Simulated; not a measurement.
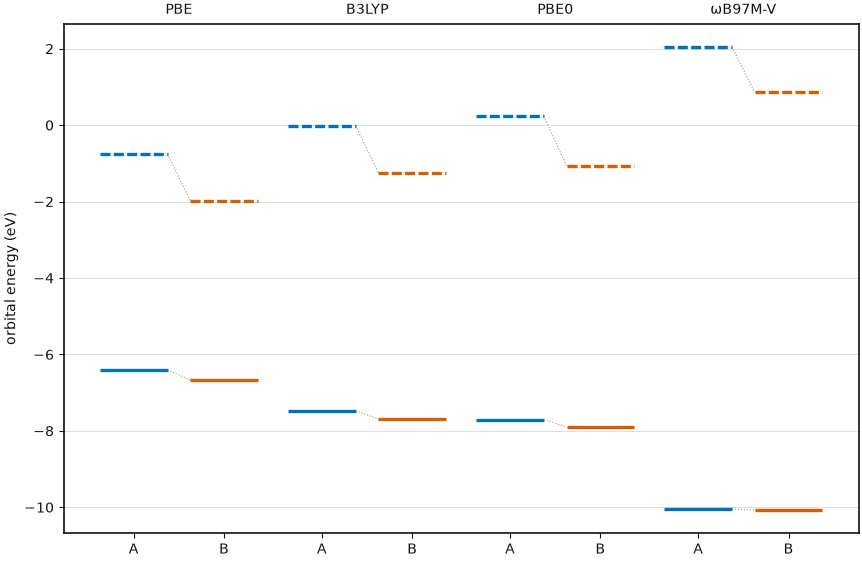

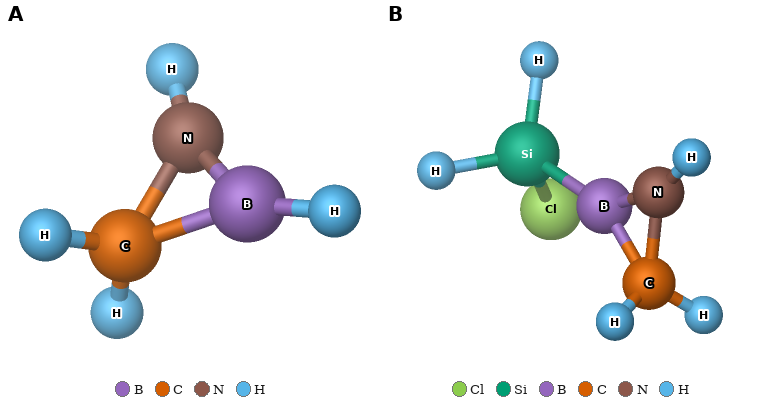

One change: A, CH₄BN (SMILES B1CN1), becomes B, CH₅BClNSi (SMILES Cl[SiH2]B1CN1). H on B is replaced by SiH₂Cl (bound through Si). HOMO (solid) and LUMO (dashed) computed in def2-TZVPP at PBE0-D4/def2-TZVP geometries, both minima by their frequencies, gas phase. Empty levels above zero depend strongly on the basis.

What does the change do to HOMO and LUMO?

PBE: the HOMO falls by 0.26 eV, the LUMO falls by 1.21 eV, and the separation goes from 5.65 to 4.70 eV. B3LYP: the HOMO falls by 0.20 eV, the LUMO falls by 1.22 eV, and the separation goes from 7.46 to 6.44 eV. PBE0: the HOMO falls by 0.19 eV, the LUMO falls by 1.30 eV, and the separation goes from 7.94 to 6.83 eV. ωB97M-V: the HOMO falls by 0.03 eV, the LUMO falls by 1.18 eV, and the separation goes from 12.09 to 10.93 eV.

Do the functionals agree on the effect?

They agree on the direction for both levels; the HOMO shift lies between −0.26 and −0.03 eV and the LUMO shift between −1.30 and −1.18 eV, while the separations themselves differ by up to 6.4 eV between functionals.

Known limits of this run: one conformer of each flexible molecule.
